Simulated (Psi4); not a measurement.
**Single-point calculation, with input and output: C2H2F2**

C2H2F2, computed with MP2/def2-QZVPP, RHF (Psi4 1.11).

The geometry was optimised with PBE0/def2-TZVP.

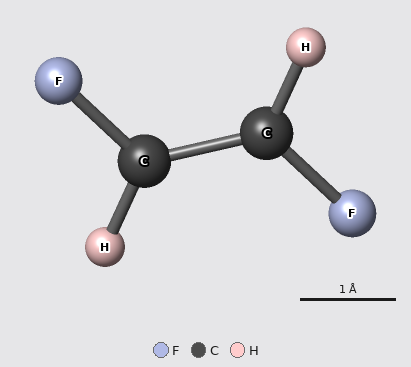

**Figure 1.** The structure as given in the input (ball-and-stick view, seen at a tilt). Bond lengths as drawn: C–C 1.32 Å, C–F 1.33 Å and C–H 1.08 Å.

Summary

| quantity | value |
| --- | --- |
| outcome | converged |
| total energy | −276.737482 hartree |
| SCF energy | −275.859444 hartree |
| MP2 energy | −276.737482 hartree |
| correlation energy | −0.878038 hartree |
| basis functions | 288 |
| HOMO of the SCF reference | −10.60 eV |
| LUMO of the SCF reference | 3.34 eV |
| hardware | 2 threads of AMD EPYC (Zen 3), 189 GiB of memory available, shared host |
| wall time | 29 s (CPU time 32 s) |
| peak memory | 0.7 GiB |

The input (c2h2f2.dat)
```
memory 3.3 GB

molecule geom {
  0 1
  F
  C 1 1.334629
  C 2 1.319227 1 120.38841
  F 3 1.33453 2 120.40766 1 179.94228
  H 2 1.082684 3 124.95536 4 -0.01149
  H 3 1.082703 2 124.92624 5 -179.96846
  symmetry c1
}

set scf_type df
set num_frozen_docc 4

e_tot, wfn = energy('mp2/def2-QZVPP', return_wfn=True)
print_variables()
```

Launched with:
```bash
psi4 -i c2h2f2.dat -o c2h2f2.out -n 2
```

Output
```
Psi4 1.11 release

   => Loading Basis Set <=

    Name: DEF2-QZVPP
    Role: ORBITAL
    Keyword: BASIS

         ---------------------------------------------------------
                                   SCF
                              RHF Reference
                        2 Threads,   3147 MiB Core
         ---------------------------------------------------------

  ==> Geometry <==

    Molecular point group: c1
    Full point group: C1

    Geometry (in Angstrom), charge = 0, multiplicity = 1:

       Center              X                  Y                   Z               Mass
    ------------   -----------------  -----------------  -----------------  -----------------
         F           -0.000351814510     0.569122986217    -1.668263055641    18.998403162730
         C           -0.000351814510     0.569122986217    -0.333634055641    12.000000000000
         C           -0.000351814510    -0.568863349981     0.333709166512    12.000000000000
         F            0.000807667125    -0.569312015304     1.668238587395    18.998403162730
         H            0.000364170915     1.553095436681     0.118032135199     1.007825032230
         H           -0.000579410163    -1.552623513519    -0.118465219146     1.007825032230

  Running in c1 symmetry.

  Rotational constants: A =      1.94041  B =      0.13518  C =      0.12638 [cm^-1]
  Rotational constants: A =  58172.16494  B =   4052.69627  C =   3788.74502 [MHz]
  Nuclear repulsion =  111.547455737825643

  Charge       = 0
  Multiplicity = 1
  Electrons    = 32
  Nalpha       = 16
  Nbeta        = 16

  ==> Algorithm <==

  SCF Algorithm Type is DF.
  DIIS enabled.
  MOM disabled.
  Fractional occupation disabled.
  Guess Type is SAD.
  Energy threshold   = 1.00e-08
  Density threshold  = 1.00e-08
  Integral threshold = 1.00e-12

  ==> Primary Basis <==

  Basis Set: DEF2-QZVPP
    Blend: DEF2-QZVPP
    Number of shells: 88
    Number of basis functions: 288
    Number of Cartesian functions: 358
    Spherical Harmonics?: true
    Max angular momentum: 4

   => Loading Basis Set <=

    Name: (DEF2-QZVPP AUX)
    Role: JKFIT
    Keyword: DF_BASIS_SCF

  ==> Integral Setup <==

  DFHelper Memory: AOs need 0.218 GiB; user supplied 2.305 GiB.
  SCF_SUBTYPE=INCORE selected. In-core MEM_DF algorithm will be used.
  Using in-core AOs.

  ==> MemDFJK: Density-Fitted J/K Matrices <==

    J tasked:                   Yes
    K tasked:                   Yes
    wK tasked:                   No
    Memory [MiB]:              2360
    Algorithm:                 Core
    Schwarz Cutoff:           1E-12
    Mask sparsity (%):       5.2831
    Fitting Condition:        1E-10

   => Auxiliary Basis Set <=

  Basis Set: (DEF2-QZVPP AUX)
    Blend: DEF2-UNIVERSAL-JKFIT
    Number of shells: 112
    Number of basis functions: 340
    Number of Cartesian functions: 404
    Spherical Harmonics?: true
    Max angular momentum: 4

  Minimum eigenvalue in the overlap matrix is 8.4100241854E-05.
  Reciprocal condition number of the overlap matrix is 1.0470665201E-05.
    Using symmetric orthogonalization.

  ==> Pre-Iterations <==

  SCF Guess: Superposition of Atomic Densities via on-the-fly atomic UHF (no occupation information).

   -------------------------
    Irrep   Nso     Nmo
   -------------------------
     A        288     288
   -------------------------
    Total     288     288
   -------------------------

  ==> Iterations <==

                           Total Energy        Delta E     RMS |[F,P]|

   @DF-RHF iter SAD:  -275.09569255959627   -2.75096e+02   0.00000e+00
   @DF-RHF iter   1:  -275.81385770991756   -7.18165e-01   1.10905e-03 DIIS/ADIIS
   @DF-RHF iter   2:  -275.85451726547768   -4.06596e-02   4.19101e-04 DIIS/ADIIS
   @DF-RHF iter   3:  -275.85874889456164   -4.23163e-03   1.34801e-04 DIIS/ADIIS
   @DF-RHF iter   4:  -275.85938959588356   -6.40701e-04   3.12504e-05 DIIS
   @DF-RHF iter   5:  -275.85944075297738   -5.11571e-05   6.70836e-06 DIIS
   @DF-RHF iter   6:  -275.85944356189083   -2.80891e-06   2.03986e-06 DIIS
   @DF-RHF iter   7:  -275.85944392673474   -3.64844e-07   4.50200e-07 DIIS
   @DF-RHF iter   8:  -275.85944394692132   -2.01866e-08   8.28069e-08 DIIS
   @DF-RHF iter   9:  -275.85944394758741   -6.66091e-10   1.43737e-08 DIIS
   @DF-RHF iter  10:  -275.85944394760429   -1.68825e-11   2.98528e-09 DIIS
  Energy and wave function converged.

  ==> Post-Iterations <==

    Orbital Energies [Eh]
    ---------------------

    Doubly Occupied:

       1A    -26.320934     2A    -26.320892     3A    -11.333063
       4A    -11.331210     5A     -1.644506     6A     -1.639651
       7A     -1.064910     8A     -0.864506     9A     -0.771916
      10A     -0.766173    11A     -0.717677    12A     -0.697096
      13A     -0.694473    14A     -0.637475    15A     -0.570037
      16A     -0.389481

    Virtual:

      17A      0.122727    18A      0.129702    19A      0.138974
      20A      0.158104    21A      0.202697    22A      0.229965
      23A      0.239309    24A      0.277892    25A      0.294999
      26A      0.340810    27A      0.356878    28A      0.420387
      29A      0.441364    30A      0.468333    31A      0.477094
      32A      0.488529    33A      0.524502    34A      0.543469
      35A      0.582016    36A      0.621816    37A      0.641119
      38A      0.642772    39A      0.643686    40A      0.675988
      41A      0.756846    42A      0.806573    43A      0.817791
      44A      0.894672    45A      0.900128    46A      0.914677
      47A      0.923363    48A      0.924045    49A      0.942714
      50A      0.948779    51A      1.000553    52A      1.019917
      53A      1.078263    54A      1.103094    55A      1.139334
      56A      1.154953    57A      1.190253    58A      1.207728
      59A      1.258159    60A      1.302049    61A      1.363241
      62A      1.423337    63A      1.678868    64A      1.680846
      65A      1.720530    66A      1.786357    67A      1.812433
      68A      1.817484    69A      1.861201    70A      1.869001
      71A      1.874940    72A      1.910721    73A      1.915637
      74A      1.916113    75A      1.922220    76A      2.003199
      77A      2.004718    78A      2.036690    79A      2.050838
      80A      2.090783    81A      2.118015    82A      2.121733
      83A      2.138626    84A      2.163604    85A      2.185228
      86A      2.238401    87A      2.264905    88A      2.288849
      89A      2.289296    90A      2.290100    91A      2.464834
      92A      2.484295    93A      2.542334    94A      2.548582
      95A      2.575318    96A      2.629850    97A      2.630101
      98A      2.636953    99A      2.655375   100A      2.684474
     101A      2.763130   102A      2.781354   103A      2.813888
     104A      2.815248   105A      2.829002   106A      2.953737
     107A      3.056962   108A      3.074118   109A      3.126613
     110A      3.129069   111A      3.227666   112A      3.256292
     113A      3.308263   114A      3.452364   115A      3.511882
     116A      3.535623   117A      3.666867   118A      3.670998
     119A      3.772167   120A      3.787860   121A      3.814376
     122A      3.947328   123A      3.955915   124A      3.960319
     125A      4.153941   126A      4.300032   127A      4.390957
     128A      4.581142   129A      4.600442   130A      4.611003
     131A      4.617860   132A      4.645871   133A      4.687819
     134A      4.787299   135A      4.795187   136A      4.896559
     137A      4.946874   138A      5.023047   139A      5.030914
     140A      5.080004   141A      5.194526   142A      5.267647
     143A      5.293061   144A      5.463040   145A      5.463903
     146A      5.479357   147A      5.492956   148A      5.523603
     149A      5.560841   150A      5.564367   151A      5.604122
     152A      5.675917   153A      5.712257   154A      5.713846
     155A      5.767435   156A      5.859532   157A      5.936445
     158A      5.967326   159A      6.028334   160A      6.054119
     161A      6.059839   162A      6.088991   163A      6.144097
     164A      6.181551   165A      6.228661   166A      6.239317
     167A      6.294668   168A      6.321820   169A      6.341870
     170A      6.348439   171A      6.370607   172A      6.405069
     173A      6.443218   174A      6.452319   175A      6.464778
     176A      6.478601   177A      6.530778   178A      6.546817
     179A      6.648310   180A      6.660241   181A      6.692695
     182A      6.842937   183A      6.871195   184A      6.871323
     185A      6.891336   186A      6.921354   187A      6.982290
     188A      7.031967   189A      7.069949   190A      7.146792
     191A      7.169480   192A      7.237913   193A      7.241628
     194A      7.298649   195A      7.368401   196A      7.393570
     197A      7.482971   198A      7.672249   199A      7.674721
     200A      7.735316   201A      7.821726   202A      7.833960
     203A      7.834091   204A      7.852752   205A      7.922401
     206A      7.985590   207A      8.053574   208A      8.125748
     209A      8.242282   210A      8.247910   211A      8.298170
     212A      8.417074   213A      8.423259   214A      8.469871
     215A      8.565579   216A      8.652659   217A      8.728741
     218A      8.746350   219A      8.908876   220A      8.987382
     221A      9.062550   222A      9.128597   223A      9.200011
     224A      9.377042   225A      9.745270   226A      9.865620
     227A     10.064631   228A     10.139625   229A     10.188933
     230A     10.343730   231A     10.387280   232A     10.402791
     233A     10.863192   234A     11.154520   235A     11.993572
     236A     11.993948   237A     11.993974   238A     11.994377
     239A     12.045285   240A     12.047330   241A     12.047779
     242A     12.064420   243A     12.221478   244A     12.294341
     245A     12.380177   246A     12.452457   247A     12.606765
     248A     12.689504   249A     12.705549   250A     12.734269
     251A     13.093634   252A     13.123911   253A     13.210702
     254A     13.420504   255A     15.304212   256A     15.315862
     257A     15.324005   258A     15.342915   259A     15.573547
     260A     15.604281   261A     15.627751   262A     15.636317
     263A     15.645619   264A     15.710435   265A     16.222116
     266A     16.236939   267A     16.433376   268A     16.471248
     269A     16.623396   270A     16.637190   271A     16.696338
     272A     16.709334   273A     16.889438   274A     16.889789
     275A     17.110532   276A     17.154078   277A     17.394657
     278A     17.409181   279A     17.523143   280A     17.600008
     281A     29.048728   282A     29.880629   283A     55.911229
     284A     55.960726   285A    149.538602   286A    150.416894
     287A    289.220455   288A    289.277515

    Final Occupation by Irrep:
              A
    DOCC [    16 ]
    NA   [    16 ]
    NB   [    16 ]

  @DF-RHF Final Energy:  -275.85944394760429

   => Energetics <=

    Nuclear Repulsion Energy =            111.5474557378256435
    One-Electron Energy =                -603.2857994591772695
    Two-Electron Energy =                 215.8788997737472926
    Total Energy =                       -275.8594439476042908

Computation Completed

Properties will be evaluated at   0.000000,   0.000000,   0.000000 [a0]

Properties computed using the SCF density matrix

 Multipole Moments:

 ------------------------------------------------------------------------------------
     Multipole            Electronic (a.u.)      Nuclear  (a.u.)        Total (a.u.)
 ------------------------------------------------------------------------------------

 L = 1.  Multiply by 2.5417464519 to convert [e a0] to [Debye]
 Dipole X            :          0.0005105           -0.0006318           -0.0001213
 Dipole Y            :         -0.0004629            0.0006207            0.0001578
 Dipole Z            :          0.0006015           -0.0003829            0.0002186
 Magnitude           :                                                    0.0002957

 ------------------------------------------------------------------------------------

	total time  =         19 seconds =       0.32 minutes

  //>>>>>>>>>>>>>>>>>>>>>>>>>>>>>>>>>>>//
  //               DFMP2               //
  //<<<<<<<<<<<<<<<<<<<<<<<<<<<<<<<<<<<//

   => Loading Basis Set <=

    Name: (DEF2-QZVPP AUX)
    Role: RIFIT
    Keyword: DF_BASIS_MP2

	 --------------------------------------------------------
	                          DF-MP2
	      2nd-Order Density-Fitted Moller-Plesset Theory
	              RMP2 Wavefunction,   2 Threads

	 --------------------------------------------------------

   => Auxiliary Basis Set <=

  Basis Set: (DEF2-QZVPP AUX)
    Blend: DEF2-QZVPP-RI
    Number of shells: 164
    Number of basis functions: 676
    Number of Cartesian functions: 906
    Spherical Harmonics?: true
    Max angular momentum: 5

	 --------------------------------------------------------
	                 NBF =   288, NAUX =   676
	 --------------------------------------------------------
	   CLASS    FOCC     OCC    AOCC    AVIR     VIR    FVIR
	   PAIRS       4      16      12     272     272       0
	 --------------------------------------------------------

	-----------------------------------------------------------
	 ==================> DF-MP2 Energies <====================
	-----------------------------------------------------------
	 Reference Energy          =    -275.8594439476042908 [Eh]
	 Singles Energy            =      -0.0000000000000000 [Eh]
	 Same-Spin Energy          =      -0.2151531930679828 [Eh]
	 Opposite-Spin Energy      =      -0.6628848343027184 [Eh]
	 Correlation Energy        =      -0.8780380273707011 [Eh]
	 Total Energy              =    -276.7374819749749690 [Eh]
	-----------------------------------------------------------
	 ================> DF-SCS-MP2 Energies <==================
	-----------------------------------------------------------
	 SCS Same-Spin Scale       =       0.3333333333333333 [-]
	 SCS Opposite-Spin Scale   =       1.2000000000000000 [-]
	 SCS Same-Spin Energy      =      -0.0717177310226609 [Eh]
	 SCS Opposite-Spin Energy  =      -0.7954618011632620 [Eh]
	 SCS Correlation Energy    =      -0.8671795321859230 [Eh]
	 SCS Total Energy          =    -276.7266234797901916 [Eh]
	-----------------------------------------------------------

	total time  =          5 seconds =       0.08 minutes

  Variable Map:
  ----------------------------------------------------------------------------
  "CURRENT CORRELATION ENERGY"           =>      -0.878038027371
  "CURRENT ENERGY"                       =>    -276.737481974975
  "CURRENT REFERENCE ENERGY"             =>    -275.859443947604
  "CUSTOM SCS-MP2 CORRELATION ENERGY"    =>      -0.867179532186
  "CUSTOM SCS-MP2 TOTAL ENERGY"          =>    -276.726623479790
  "DD SOLVATION ENERGY"                  =>       0.000000000000
  "HF KINETIC ENERGY"                    =>     275.665390117844
  "HF POTENTIAL ENERGY"                  =>    -551.524834065449
  "HF TOTAL ENERGY"                      =>    -275.859443947604
  "HF VIRIAL RATIO"                      =>       2.000703947020
  "MP2 CORRELATION ENERGY"               =>      -0.878038027371
  "MP2 DOUBLES ENERGY"                   =>      -0.878038027371
  "MP2 OPPOSITE-SPIN CORRELATION ENERGY" =>      -0.662884834303
  "MP2 SAME-SPIN CORRELATION ENERGY"     =>      -0.215153193068
  "MP2 SINGLES ENERGY"                   =>      -0.000000000000
  "MP2 TOTAL ENERGY"                     =>    -276.737481974975
  "NUCLEAR REPULSION ENERGY"             =>     111.547455737826
  "ONE-ELECTRON ENERGY"                  =>    -603.285799459177
  "PCM POLARIZATION ENERGY"              =>       0.000000000000
  "PE ENERGY"                            =>       0.000000000000
  "SCF ITERATION ENERGY"                 =>    -275.859443947604
  "SCF ITERATIONS"                       =>      10.000000000000
  "SCF TOTAL ENERGY"                     =>    -275.859443947604
  "SCS-MP2 CORRELATION ENERGY"           =>      -0.867179532186
  "SCS-MP2 TOTAL ENERGY"                 =>    -276.726623479790
  "TWO-ELECTRON ENERGY"                  =>     215.878899773747

  Array Variable Map:
  ----------------------------------------------------------------------------
  "CURRENT DIPOLE"                       =>      -0.000121334020 ... 0.000218606249 1 by 3
  "SCF DIPOLE"                           =>      -0.000121334020 ... 0.000218606249 1 by 3
  "SCF TOTAL ENERGIES"                   =>    -275.095692559596 ... -275.859443947604 1 by 11

    Psi4 run time: 0:00:25.58
```

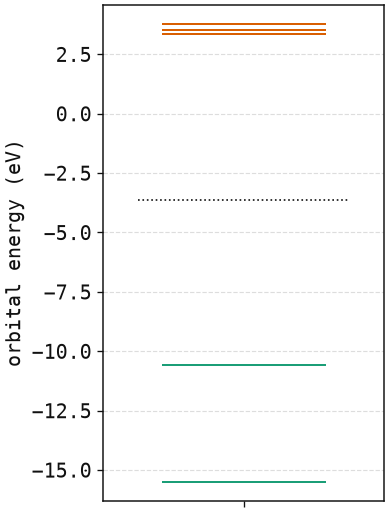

**Figure 2.** Orbital energies near the frontier (SCF reference); the dotted line parts filled from empty levels, and levels within 0.02 eV of each other stand side by side. Highest filled −10.60 eV, lowest empty 3.34 eV, 13.94 eV apart.
